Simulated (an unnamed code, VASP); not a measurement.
## Ge: VASP beside the unnamed code

Aim: how closely do two programs agree when they are given the same cell, functional and k mesh? The cell comes out of the VASP series on this material, whose earlier steps may have relaxed, scaled or displaced it; both programs get it as it stands.

Program: the unnamed code. Level of theory: plane waves, with VASP 6.6.1 beside it; relaxation of cell and atoms at PBE. Results are calculated unless marked as measured.

### Step 1. The structure

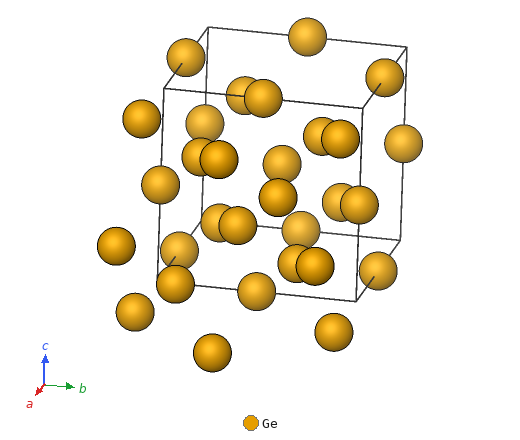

Start, viewed slightly off an axis; germanium orange. 2×1×1 cells are drawn. This picture shows the conventional cell, with its axes. Some periodic images of atoms are drawn too.

As a file:

```
Ge
1.0
     0.00000    2.89465    2.89465
     2.89465    0.00000    2.89465
     2.89465    2.89465    0.00000
Ge
2
Direct
  0.00000 0.00000 0.00000
  0.25000 0.25000 0.25000
```

### Step 2. VASP: relaxation of cell and atoms, PBE

The relaxed volume is the usual yardstick between codes: its relative difference is about their pressure difference at one cell divided by the bulk modulus.

Lines of VASP's logs that name or quote its potential files are left out.

The input, INCAR:

```
SYSTEM = Ge
PREC = Accurate
ENCUT = 440
EDIFF = 1E-06
NELM = 120
ISMEAR = 0
SIGMA = 0.03
LREAL = .FALSE.
ALGO = Normal
GGA = PE
NBANDS = 10
LORBIT = 11
LWAVE = .FALSE.
LCHARG = .FALSE.
KPAR = 4
IBRION = 2
NSW = 30
ISIF = 3
EDIFFG = -0.02
POTIM = 0.4
```

The input, POSCAR:

```
Ge
1.0
    0.0000000000      2.8946475987      2.8946475987
    2.8946475987      0.0000000000      2.8946475987
    2.8946475987      2.8946475987      0.0000000000
Ge
2
Direct
    0.0000000000      0.0000000000      0.0000000000
    0.2500000000      0.2500000000      0.2500000000
```

The input, KPOINTS:

```
Automatic mesh
0
Gamma
6 6 6
0 0 0
```

The projector-augmented-wave data sets are Ge (PBE family, release 64).

The run is started by

```sh
> mpirun -np 4 vasp_std
```

Numbers of over 12 decimals in the logs are rounded to 6 here.

The log of the run:

```text
[banner, memory and clock lines left out]
running    4 mpi-ranks, on    1 nodes
 distrk:  each k-point on    1 cores,    4 groups
 distr:  one band on    1 cores,    1 groups

 POSCAR found type information on POSCAR Ge
 POSCAR found :  1 types and       2 ions
 LDA part: xc-table for (Slater+PW92), standard interpolation
 POSCAR, INCAR and KPOINTS ok, starting setup
 FFT: planning ... GRIDC
 FFT: planning ... GRID_SOFT
 FFT: planning ... GRID
 WAVECAR not read
 entering main loop
       N       E                     dE             d eps       ncg     rms          rms(c)
DAV:   1     0.123481175152E+02    0.12348E+02   -0.29625E+03   320   0.573E+02
DAV:   2    -0.824776822006E+01   -0.20596E+02   -0.19453E+02   442   0.797E+01
DAV:   3    -0.901248640923E+01   -0.76472E+00   -0.76300E+00   394   0.159E+01
DAV:   4    -0.901501810432E+01   -0.25317E-02   -0.25315E-02   374   0.996E-01
DAV:   5    -0.901502245341E+01   -0.43491E-05   -0.43487E-05   360   0.459E-02    0.282E+00
DAV:   6    -0.896367822612E+01    0.51344E-01   -0.23009E-02   356   0.786E-01    0.172E+00
DAV:   7    -0.894014316280E+01    0.23535E-01   -0.49943E-02   348   0.120E+00    0.109E-01
DAV:   8    -0.894134308611E+01   -0.11999E-02   -0.16439E-03   356   0.207E-01    0.273E-02
DAV:   9    -0.894152163931E+01   -0.17855E-03   -0.17455E-04   388   0.788E-02    0.175E-02
DAV:  10    -0.894152877854E+01   -0.71392E-05   -0.25705E-05   348   0.306E-02    0.544E-03
DAV:  11    -0.894152901922E+01   -0.24067E-06   -0.48322E-07   348   0.367E-03
   1 F= -.89415290E+01 E0= -.89413200E+01  d E =-.894153E+01
 curvature:   0.00 expect dE= 0.000E+00 dE for cont linesearch  0.000E+00
 trial: gam= 0.00000 g(F)=  0.122E-47 g(S)=  0.468E-07 ort = 0.000E+00 (trialstep = 0.100E+01)
 search vector abs. value=  0.469E-07
 reached required accuracy - stopping structural energy minimisation
```

Hardware: 4 MPI ranks of AMD EPYC 7R43 (Zen 3), shared host.

OUTCAR, selected parts (step 2):

```text
ion  position               nearest neighbor table
   1  0.000  0.000  0.000-   2 2.51   2 2.51   2 2.51   2 2.51
   2  0.250  0.250  0.250-   1 2.51   1 2.51   1 2.51   1 2.51

  LATTYP: Found a face centered cubic cell.
 ALAT       =     5.7892951974

 Subroutine GETGRP returns: Found 48 space group operations
 (whereof 24 operations were pure point group operations)

The static configuration has the point symmetry T_d .
 The point group associated with its full space group is O_h .

 Found     16 irreducible k-points:

   k-points           NKPTS =     16   k-points in BZ     NKDIM =     16   number of bands    NBANDS=     10

   dimension x,y,z NGX =    28 NGY =   28 NGZ =   28
   dimension x,y,z NGXF=    56 NGYF=   56 NGZF=   56

   ENCUT  =  440.0 eV  32.34 Ry    5.69 a.u.   7.00  7.00  7.00*2*pi/ulx,y,z

   NELECT =       8.0000    total number of electrons

 k-points in reciprocal lattice and weights: Automatic mesh
   0.00000000  0.00000000  0.00000000       0.005
   0.16666667  0.00000000  0.00000000       0.037
   0.33333333  0.00000000  0.00000000       0.037
   0.50000000  0.00000000  0.00000000       0.019
   0.16666667  0.16666667  0.00000000       0.028
   0.33333333  0.16666667  0.00000000       0.111
   0.50000000  0.16666667  0.00000000       0.111
  -0.33333333  0.16666667  0.00000000       0.111
  -0.16666667  0.16666667  0.00000000       0.056
[...]
-0.33333333  0.33333333  0.16666667       0.111
  -0.33333333  0.50000000  0.16666667       0.056

 average (electrostatic) potential at core
       1 -33.5172       2 -33.5172

 E-fermi :   3.1824

 k-point     1 :       0.0000    0.0000    0.0000
  band No.  band energies     occupation
      1      -9.0644      2.00000
      2       2.6491      2.00000
      3       3.2083      0.22163
      4       3.2083      0.22163
      5       3.2083      0.22163
      6       5.7059      0.00000
      7       5.7059      0.00000
    ...

 k-point     2 :       0.1667    0.0000    0.0000
  band No.  band energies     occupation
      1      -8.7508      2.00000
      2      -0.0086      2.00000
      3       2.7268      2.00000
      4       2.7268      2.00000
      5       3.9047      0.00000
      6       6.3489      0.00000
      7       6.3489      0.00000
      8       7.0825      0.00000
      9      10.7873      0.00000
    ...

 k-point     3 :       0.3333    0.0000    0.0000
  band No.  band energies     occupation
      1      -7.8874      2.00000
      2      -2.7145      2.00000
      3       2.1227      2.00000
      4       2.1227      2.00000
      5       3.4054      0.00000
      6       6.8855      0.00000
      7       6.8855      0.00000
      8       9.8602      0.00000
      9      10.8707      0.00000
    ...

  Total       -0.0008988     -0.0008988     -0.0008988      0.0000000      0.0000000     -0.0000000
  in kB       -0.0296856     -0.0296856     -0.0296856      0.0000000      0.0000000     -0.0000000
  external PRESSURE =      -0.0296856 kB  Pullay stress =       0.0000000 kB

  energy-cutoff  :      440.00
  volume of cell :       48.51
      direct lattice vectors                 reciprocal lattice vectors
     0.000000000  2.894647599  2.894647599    -0.172732598  0.172732598  0.172732598
     2.894647599  0.000000000  2.894647599     0.172732598 -0.172732598  0.172732598
     2.894647599  2.894647599  0.000000000     0.172732598  0.172732598 -0.172732598

 POSITION                                       TOTAL-FORCE (eV/Angst)
 -----------------------------------------------------------------------------------
      0.00000      0.00000      0.00000        -0.000000     -0.000000     -0.000000
      1.44732      1.44732      1.44732         0.000000      0.000000      0.000000
 -----------------------------------------------------------------------------------
    total drift:                                0.000000      0.000000     -0.000000

  FREE ENERGIE OF THE ION-ELECTRON SYSTEM (eV)
  ---------------------------------------------------
  free  energy   TOTEN  =        -8.9415290192 eV

  energy  without entropy=       -8.9411110184  energy(sigma->0) =       -8.94132002

 reached required accuracy - stopping structural energy minimisation

 total charge
# of ion       s       p       d       tot
------------------------------------------
    1        1.136   1.196   0.052   2.385
    2        1.136   1.196   0.052   2.385
--------------------------------------------------
tot          2.273   2.392   0.105   4.769

[... 3 further parts left out ...]
```

CONTCAR:

```
Ge
   1.00000000000000
     0.0000000000000000    2.8946475987000002    2.8946475987000002
     2.8946475987000002    0.0000000000000000    2.8946475987000002
     2.8946475987000002    2.8946475987000002    0.0000000000000000
  Ge
     2
Direct
     0.0000000000000000    0.0000000000000000    0.0000000000000000
     0.2500000000000000    0.2500000000000000    0.2500000000000000
```

### Step 3. The unnamed code: relaxation of cell and atoms, PBE

The unnamed code runs on its default PAW (the set named soft_2) files.

The same cell, functional, mesh and smearing now go to the unnamed code, which takes its cutoff from its data sets.

The input, input.yaml:

```yaml
crystal:
  lattice:
    - [0.0, 2.8946475987, 2.8946475987]
    - [2.8946475987, 0.0, 2.8946475987]
    - [2.8946475987, 2.8946475987, 0.0]
  atoms:
    - { symbol: Ge, position: [0.0, 0.0, 0.0] }
    - { symbol: Ge, position: [0.25, 0.25, 0.25] }
hamiltonian:
  xc: pbe
  pseudopotentials: { kind: paw }
kpoints:
  mp_grid: { grid: [6, 6, 6] }
scf:
  occupations: { method: gaussian, width: 0.03 }
relax:
  f_tol: 0.01
  max_steps: 60
  cell: { stress_tol: 0.05 }
output:
  forces: true
  stress: true
  write_density: true
  write_potential: true
  elf: true
  volumetric_format: npy
```

The run is started by

```sh
> dft run input.yaml --threads 4 --pin off --max-ram 9216MiB --backend cpu --events-out ev --progress --plain --runs-dir out
```

The log of the run:

```text
Engine: dft, aarch64-unknown-linux-gnu
Pseudopotentials: kind: paw
Pseudopotential: Ge, paw, valence charge 14, recommended cutoff 420 eV (normal), Ge.paw
Functional definition: PBE
  parameter kappa = 0.804
  parameter beta = 0.066725
  exchange = pbe_x(kappa = kappa, mu = beta*pi^2/3)
  correlation = pbe_c(beta = beta)
Crystal: 2 atoms, lattice volume = 48.508 Å³
Basis set: ecut = 420 eV, 941 PW (Γ), exchange–correlation on 60×60×60 points (8 copies of the dense FFT grid, shifted against one another)
Bands: 18, of which v1, the nominal top of the filled ones, is band 14 counted from 1 (13 counted from 0)
Symmetry: 48 space group operations
Space group: Fd-3m (ITA 227), of the structure as read, at distance tolerance 3.6e-5 Å
k-points: 16 of 216
Non-local potential: Ge, projectors of the file, l = 0: 2, l = 1: 2, l = 2: 3, l = 3: 1
PAW form: soft (Blöchl's): semilocal exchange-correlation on the pseudo side does not see the compensation charge
PAW one-centre angular grid: Ge, 590 points (default); XC on 64 Gauss nodes
Initial density: superposition of atomic densities (neutral atoms: chi_scale 0, normalization atom), corrected by the library's trained network
Initial wavefunctions: pseudopotential atomic-orbital guess
Functional: x = pbe(κ = 0.804, μ = 0.219515), c = pbe(β = 0.066725)
SCF iter   1: F=—  HF=-8589.923183 eV  |F-HF|=—  |Δ(HF+E_count)|=         —  Δρ=1.39e-3  dr2=1.11e-3  ethr=1.77e-3  ⟨swp⟩=6.0  Hψ=1327  notcnv=0
preconditioner: auto → LDOS  [insulator: Δε(μ)=0.461 eV  Ē_g=23.160 eV  σ=0.030 eV  W_gap=0.60  n_scr=14 (ndim 8)  ℏωp=28.2 eV  f_vac=0.099  D(μ)=0.95/eV (n_scr^D=8)  ε∞_Penn≈2.5  β→1.0]
SCF iter   2: F=—  HF=-8589.923376 eV  |F-HF|=—  |Δ(HF+E_count)|=   1.93e-4  Δρ=1.15e-3  dr2=3.87e-4  ethr=3.96e-6  ⟨swp⟩=2.0  Hψ=689  notcnv=0
SCF iter   3: F=—  HF=-8589.922960 eV  |F-HF|=—  |Δ(HF+E_count)|=   4.16e-4  Δρ=2.51e-4  dr2=3.14e-5  ethr=1.38e-6  ⟨swp⟩=2.0  Hψ=511  notcnv=0
SCF iter   4: F=—  HF=-8589.922976 eV  |F-HF|=—  |Δ(HF+E_count)|=   1.56e-5  Δρ=9.78e-5  dr2=5.02e-6  ethr=1.12e-7  ⟨swp⟩=2.0  Hψ=505  notcnv=0
SCF iter   5: F=—  HF=-8589.922979 eV  |F-HF|=—  |Δ(HF+E_count)|=   2.77e-6  Δρ=2.00e-5  dr2=1.41e-7  ethr=1.79e-8  ⟨swp⟩=2.0  Hψ=511  notcnv=0
SCF iter   6: F=-8589.922979 eV  HF=-8589.922979 eV  |F-HF|=7.60e-10  |Δ(HF+E_count)|=   3.51e-8  Δρ=1.27e-6  dr2=4.22e-10  ethr=3.57e-10  ⟨swp⟩=7.6  Hψ=1825  notcnv=0
SCF 1 converged in 6 iterations: F = -8589.922979 eV  dr2 = 4.22e-10
  greatest PAW one-centre occupation: 0.998 electrons in one spin orbital (limit 2), on the Ge atom at site 1 (counted from 0), in its partial waves of l = 2
relax step   1: F+E_penalty+E_count = -8589.92297873 eV  Δ(F+E_penalty+E_count) = +0.000e0 eV  max|allowed force component| = 1.908e-17 eV/Å  Δτ_max = 0.0000 Å  P = -0.663 GPa  Ω = 48.508 Å³  (6 SCF iters, dr2 threshold 1.00e-7 eV, accepted)
[...]
relax step   2: F+E_penalty+E_count = -8589.92427083 eV  Δ(F+E_penalty+E_count) = -1.292e-3 eV  max|allowed force component| = 9.714e-17 eV/Å  Δτ_max = 0.0000 Å  P = -0.153 GPa  Ω = 48.032 Å³  energy of the carried Pulay correction = +7.674e-5 eV  (5 SCF iters, dr2 threshold 2.00e-7 eV, accepted)
[...]
relax step   3: F+E_penalty+E_count = -8589.92435970 eV  Δ(F+E_penalty+E_count) = -8.887e-5 eV  max|allowed force component| = 8.789e-17 eV/Å  Δτ_max = 0.0000 Å  P = +0.003 GPa  Ω = 47.892 Å³  energy of the carried Pulay correction = +9.951e-5 eV  (4 SCF iters, dr2 threshold 5.82e-8 eV, accepted)
[...]
relax step   4: F+E_penalty+E_count = -8589.92428235 eV  Δ(F+E_penalty+E_count) = +7.735e-5 eV  max|allowed force component| = 6.476e-17 eV/Å  Δτ_max = 0.0000 Å  P = +0.001 GPa  Ω = 47.892 Å³  stress off target by 9.20e-4 GPa  SCF on the basis re-selected at this cell (its energy is not comparable with the rows above)  (5 SCF iters)
basis re-selected at this cell: Δ(F+E_penalty+E_count) = +7.735e-5 eV, ΔP = -0.002 GPa vs the last step (what re-selecting the basis moved, of the pressure what is left beyond the Pulay correction that the steps carried, after the strain that the cell walked since its last selection, with what the two solves' SCF thresholds leave and, on support functions, any second-order correction that the steps lacked; it is no m [...]
SCF converged after 5 iterations
Free energy (F): -8589.924282 eV
Harris-Foulkes:  -8589.924282 eV  (|F-HF|=1.82e-12)
Internal energy: -8589.923847 eV  (E = F + TS)
E sigma→0 (E₀):  -8589.924065 eV
Entropy (-TS):   -0.000436 eV (-0.218 meV/atom)
Fermi energy:    7.857217 eV
--- Per-component energies (eV) ---
  E_band       = -315.710853
  E_kinetic    = 221.793582
  E_local      = -5021.502643  (includes V_loc(G=0)·N_el)
  E_nonlocal   = 836.481217
  E_hartree    = 2200.605133
  E_xc         = -150.568621
  E_vxc        = -128.438475  (∫ρ·V_xc dr)
  E_paw        = -4039.404781  (= ΣΔE_a)
  E_vpaw       = -625.255346  (= ΣTr[D̂ρ^β])
  E_aug_tail   = 0.000534  (compensation charges beyond the density's cutoff)
  E_ewald      = -2637.328268
  E_smearing   = -0.000436  (= −TS)
  E_closure    = 0.000000  (closes the sum)
  Σ components = -8589.924282   (vs F -8589.924282, Δ=0.00e0)
--- Forces (eV/Å), atoms counted from 1 ---
  atom   1  Ge    -0.00000000    -0.00000000    -0.00000000
  atom   2  Ge     0.00000000     0.00000000     0.00000000
  max |Σ_I F_I| component: 3.70e-17 eV/Å
--- Stress (GPa, compression-positive) ---
        0.000920      -0.000000      -0.000000
       -0.000000       0.000920      -0.000000
       -0.000000      -0.000000       0.000920
  P = ⅓ Tr σ = 0.0009 GPa (0.009 kbar)
--- Band table (eV; the first three rows and the last of 16) ---
  k-point 0: bands = [... 10 lower, -4.4977, 7.3908, 7.8609, 7.8609, 7.8609, 10.3815, 10.3815, 10.3815]
  k-point 1: bands = [... 10 lower, -4.1791, 4.6553, 7.3750, 7.3750, 8.6029, 11.0324, 11.0324, 11.7883]
  k-point 2: bands = [... 10 lower, -3.3011, 1.9163, 6.7654, 6.7654, 8.0970, 11.5724, 11.5724, 14.5954]
  k-point 15: bands = [... 10 lower, -0.7611, -0.7611, 4.3747, 4.3747, 10.5073, 10.5073, 14.1954, 14.1954]
--- Relaxed structure (3 steps of the walk, 3 accepted, 1 SCFs on fresh bases) ---
  F+E_penalty+E_count = -8589.92428235 eV   max|allowed force component| = 6.476e-17 eV/Å   (the final SCF, on the basis selected at the relaxed cell)
  cell:  # Å, volume = 47.8920 Å³
    - [0, 2.882334, 2.882334]
    - [2.882334, 0, 2.882334]
    - [2.882334, 2.882334, 0]
  atoms:
    - { symbol: Ge, position: [0, 0, 0] }
    - { symbol: Ge, position: [0.25, 0.25, 0.25] }
```

Wall time 1.3 s (4 threads of Arm Neoverse V1, shared host); peak memory 0.32 GiB.

### Step 4. Comparison

Known differences besides the PAW data sets themselves: both relaxations stop at a tolerance, which leaves soft axes loose, and VASP keeps its plane-wave basis; the data sets hold 28 valence electrons in the unnamed code (default PAW (the set named soft_2) files) and 8 in VASP; the cutoff is 420 eV in the unnamed code and 440 eV in VASP; VASP leaves aspherical gradient terms in its spheres out (LASPH is not set), the unnamed code keeps them; the unnamed code adds a Pulay correction to the stress that steers its cell, VASP none. Total energies have different zeros and are not compared.

The two programs side by side:

```
                                         quantity  unnamed  VASP  difference
                                      volume (Å³)   47.89  48.51     -1.27 %
edge a after relaxation, in the typed setting (Å)   4.076  4.094     -0.43 %
```

The walks stopped with 0.00 GPa left in the unnamed code and 0.00 GPa in VASP; each walk ends within a tolerance, so the volume difference is uncertain by about these residues over the bulk modulus, most in soft cells.

A further unnamed-code single point at VASP's end cell gives -0.66 GPa where VASP has 0.00 GPa.

### Step 5. What came out

```json
{
 "difference in volume (relaxation of cell and atoms, PBE)": "-1.3 %"
}
```

In words: The difference in volume is -1.3 % (relaxation of cell and atoms, PBE), beyond the 1.2 % picked in this series as the mark of a large difference, as far as the stopping tolerances let one tell. A pressure difference of -0.66 GPa at VASP's end cell goes with -1.3 % of volume. How closely two codes agree says nothing of how well the functional describes the real material.

[Lines on the potential files, build, host, timing and source positions are cut from VASP's logs without a mark.]

[Logs are printed without paths, hosts, clocks, repeated set-up lines and the standing remarks that a program may print on its own settings, such as how far it seeks lower states.]

[Hosts, paths, dates, database ids (printed as entryN), source tags and the programs' standing remarks are cut or masked in the printed files.]
